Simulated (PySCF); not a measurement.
## What a change does: NMR shielding calculation on C$_{4}$H$_{12}$Al$_{2}$Cl$_{2}$

System: C$_{4}$H$_{12}$Al$_{2}$Cl$_{2}$.
Method of the first run: GIAO B3LYP/pcSseg-1 Al:pcSseg-2 NMR shielding, non-relativistic, gas phase (PySCF 2.14.0).

The geometry comes from this level: PBE0-D3(BJ)/def2-SVP. Text and figures count atoms from 1; the logs count them from 0 in places.

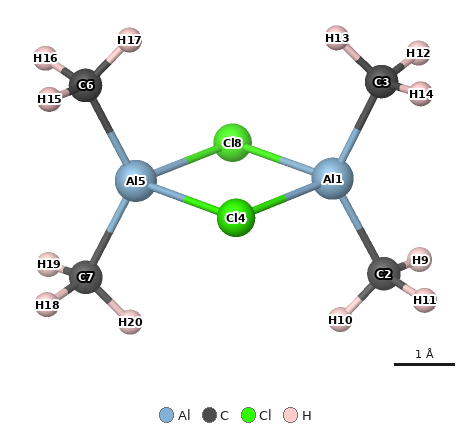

Figure 1. The structure (ball-and-stick view, seen at a tilt; atoms are numbered from 1 in the order of the input). Sticks mark near contacts.

### The input, the first run
```
{"job": {"kind": "nmr", "xc": "B3LYP", "basis": {"default": "pcSseg-1", "Al": "pcSseg-2"}, "pop": false}, "charge": 0, "multiplicity": 1}
Al    -0.135801     1.530474     0.618275
C     -1.717668     2.534306     0.095834
C      1.318867     2.078598     1.787449
Cl     0.805214     0.593570    -1.296997
Al     0.120114    -1.525773    -0.615155
C      1.707009    -2.515761    -0.082083
C     -1.330769    -2.094935    -1.778897
Cl    -0.834884    -0.582806     1.290552
H     -2.328702     2.793311     0.976892
H     -2.357568     1.962624    -0.594879
H     -1.449095     3.479899    -0.403839
H      0.946922     2.330395     2.794612
H      2.073090     1.283776     1.899583
H      1.832005     2.972302     1.395054
H      2.315479    -2.785504    -0.961608
H      1.439574    -3.455165     0.429807
H      2.347492    -1.934390     0.599814
H     -0.956664    -2.386863    -2.774125
H     -1.856934    -2.968023    -1.357929
H     -2.075272    -1.295893    -1.923030
```

The first line tells a small driver script what to run in PySCF; the rest is the geometry in Å.

Command:
```bash
OMP_NUM_THREADS=2 python <driver script> task.json out
```

Hardware: 2 CPU threads, shared host.

### Output (the first run)
```
coarse grid: 18280 points
cycle   1  E = -1564.9797427423  dE =  1.772e-01  |g| = 8.112e-01  |ddm| = 3.818e+00
cycle   2  E = -1564.8959376754  dE =  8.381e-02  |g| = 9.703e-01  |ddm| = 1.411e+00
cycle   3  E = -1565.1455289893  dE = -2.496e-01  |g| = 5.815e-02  |ddm| = 8.214e-01
cycle   4  E = -1565.1463148182  dE = -7.858e-04  |g| = 2.724e-02  |ddm| = 9.216e-02
cycle   5  E = -1565.1464580121  dE = -1.432e-04  |g| = 2.466e-03  |ddm| = 2.554e-02
cycle   6  E = -1565.1464591755  dE = -1.163e-06  |g| = 1.201e-03  |ddm| = 4.046e-03
final grid: 156568 points
cycle   7  E = -1565.1852834810  dE = -2.669e-05  |g| = 6.700e-03  |ddm| = 1.787e-02
cycle   8  E = -1565.1852759453  dE =  7.536e-06  |g| = 8.578e-03  |ddm| = 1.119e-02
cycle   9  E = -1565.1852946925  dE = -1.875e-05  |g| = 2.656e-04  |ddm| = 6.593e-03
cycle  10  E = -1565.1852947072  dE = -1.467e-08  |g| = 1.150e-04  |ddm| = 4.007e-04
cycle  11  E = -1565.1852947103  dE = -3.135e-09  |g| = 1.509e-05  |ddm| = 1.332e-04
cycle  12  E = -1565.1852947104  dE = -6.412e-11  |g| = 2.917e-06  |ddm| = 2.268e-05
converged SCF energy = -1565.1852947104

GIAO shielding tensors (ppm)
atom      isotropic    diamagn.    paramagn.     s11        s22        s33       span
  0 Al     368.131     799.101    -430.970    277.522    295.596    531.276    253.754
  1 C      186.147     250.792     -64.644    184.088    184.616    189.738      5.651
  2 C      186.066     250.891     -64.826    183.984    184.590    189.623      5.639
  3 Cl     882.649    1154.916    -272.267    802.800    912.581    932.567    129.767
  4 Al     367.966     799.101    -431.135    276.908    295.245    531.744    254.836
  5 C      186.145     250.828     -64.683    184.131    184.647    189.658      5.527
  6 C      186.073     250.871     -64.798    183.971    184.567    189.680      5.710
  7 Cl     882.791    1154.947    -272.156    802.417    913.224    932.731    130.314
  8 H       31.675      29.263       2.411     27.616     28.698     38.710     11.093
  9 H       31.621      32.140      -0.518     26.879     30.964     37.021     10.142
 10 H       31.666      29.162       2.504     27.592     28.570     38.838     11.246
 11 H       31.673      29.257       2.416     27.612     28.636     38.771     11.159
 12 H       31.631      32.238      -0.606     26.880     31.016     36.998     10.117
 13 H       31.668      29.257       2.411     27.616     28.611     38.776     11.161
 14 H       31.673      29.279       2.394     27.626     28.673     38.719     11.093
 15 H       31.669      29.197       2.471     27.603     28.590     38.813     11.210
 16 H       31.616      32.171      -0.555     26.856     30.960     37.031     10.175
 17 H       31.669      29.189       2.480     27.599     28.580     38.828     11.229
 18 H       31.670      29.296       2.375     27.615     28.682     38.715     11.100
 19 H       31.622      32.172      -0.550     26.881     30.987     36.996     10.116
```

The second run used a changed input.

### The two runs side by side

| quantity | the first run | the second run |
| --- | --- | --- |
| outcome | converged | converged |
| total energy (hartree) | −1565.185295 | −1564.212484 |
| HOMO (eV) | −7.53 | −6.47 |
| LUMO (eV) | 0.04 | −0.55 |
| dipole moment (D) | 0.02 | 0.02 |
| shielding of Al1 (ppm) | 368.1 | 361.1 |
| shielding of C2 (ppm) | 186.1 | 186.5 |
| shielding of C3 (ppm) | 186.1 | 186.4 |
| shielding of Cl4 (ppm) | 882.6 | 861.9 |
| shielding of Al5 (ppm) | 368.0 | 360.9 |
| shielding of C7 (ppm) | 186.1 | 186.4 |
| shielding of Cl8 (ppm) | 882.8 | 862.1 |
| SCF iterations | 12 | 12 |
| basis functions | 262 | 262 |
| wall time (shared host) | 20 s | 24 s |

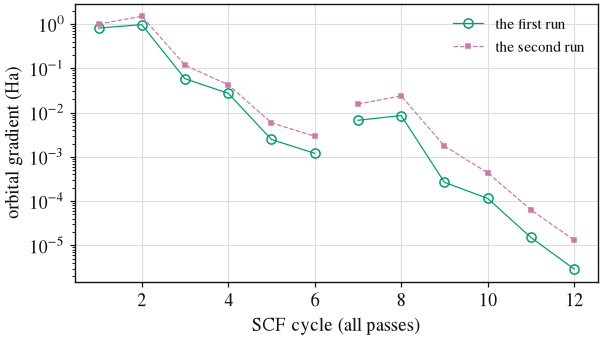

Figure 2. Convergence of the two runs: orbital gradient against the SCF cycle. A break in a curve parts two SCF passes (coarse and final grid). The first run takes 12 cycles in all, and the second run takes 12.

Which change of the input explains these differences?

The change (lines with − go, lines with + come):
```diff
-"xc": "B3LYP"
+"xc": "PBE"
```

The total energies belong to different methods, so their difference says nothing on which is more stable or more accurate. The HOMO goes from −7.53 to −6.47 eV. The LUMO goes from 0.04 to −0.55 eV. Of all shieldings, the largest change is that of Cl4 and Cl8, by −20.7 ppm. The functional changes from B3LYP to PBE. Exact exchange removes part of the self-interaction error of semilocal functionals, which pushes filled and empty levels apart. The number of SCF iterations is the same.

### Output (the second run)
```
coarse grid: 18280 points
cycle   1  E = -1563.9006521404  dE =  1.631e-01  |g| = 9.987e-01  |ddm| = 3.916e+00
cycle   2  E = -1563.5160815451  dE =  3.846e-01  |g| = 1.502e+00  |ddm| = 2.206e+00
cycle   3  E = -1564.1552266559  dE = -6.391e-01  |g| = 1.182e-01  |ddm| = 1.515e+00
cycle   4  E = -1564.1588552139  dE = -3.629e-03  |g| = 4.251e-02  |ddm| = 1.836e-01
cycle   5  E = -1564.1592076216  dE = -3.524e-04  |g| = 5.878e-03  |ddm| = 4.235e-02
cycle   6  E = -1564.1592135185  dE = -5.897e-06  |g| = 2.919e-03  |ddm| = 9.489e-03
final grid: 156568 points
cycle   7  E = -1564.2124263272  dE = -3.615e-05  |g| = 1.559e-02  |ddm| = 2.937e-02
cycle   8  E = -1564.2123389738  dE =  8.735e-05  |g| = 2.386e-02  |ddm| = 3.050e-02
cycle   9  E = -1564.2124837543  dE = -1.448e-04  |g| = 1.751e-03  |ddm| = 1.962e-02
cycle  10  E = -1564.2124843600  dE = -6.057e-07  |g| = 4.371e-04  |ddm| = 2.270e-03
cycle  11  E = -1564.2124844095  dE = -4.948e-08  |g| = 6.346e-05  |ddm| = 5.210e-04
cycle  12  E = -1564.2124844103  dE = -7.844e-10  |g| = 1.318e-05  |ddm| = 8.953e-05
converged SCF energy = -1564.2124844103

GIAO shielding tensors (ppm)
atom      isotropic    diamagn.    paramagn.     s11        s22        s33       span
  0 Al     361.092     799.883    -438.791    269.109    290.614    523.554    254.446
  1 C      186.510     251.488     -64.979    184.075    184.364    191.091      7.017
  2 C      186.427     251.582     -65.155    183.969    184.351    190.960      6.991
  3 Cl     861.939    1154.368    -292.428    781.039    893.818    910.962    129.923
  4 Al     360.928     799.883    -438.955    268.508    290.269    524.008    255.500
  5 C      186.502     251.521     -65.019    184.119    184.370    191.016      6.897
  6 C      186.433     251.566     -65.133    183.974    184.299    191.027      7.053
  7 Cl     862.111    1154.398    -292.286    780.640    894.572    911.122    130.482
  8 H       31.469      29.161       2.308     27.430     28.492     38.484     11.054
  9 H       31.397      31.911      -0.514     26.655     30.751     36.786     10.131
 10 H       31.458      29.065       2.393     27.398     28.367     38.610     11.213
 11 H       31.465      29.155       2.310     27.422     28.430     38.544     11.123
 12 H       31.407      32.006      -0.599     26.656     30.804     36.761     10.105
 13 H       31.460      29.156       2.304     27.426     28.406     38.549     11.123
 14 H       31.466      29.176       2.290     27.439     28.468     38.492     11.053
 15 H       31.460      29.098       2.362     27.409     28.387     38.585     11.176
 16 H       31.392      31.942      -0.550     26.633     30.748     36.796     10.163
 17 H       31.461      29.091       2.370     27.405     28.378     38.600     11.195
 18 H       31.464      29.192       2.271     27.428     28.474     38.488     11.060
 19 H       31.397      31.943      -0.546     26.657     30.774     36.760     10.104
```

Hardware for the timed runs behind this: 2 threads of AMD EPYC 9R45. The machines were shared with other jobs.
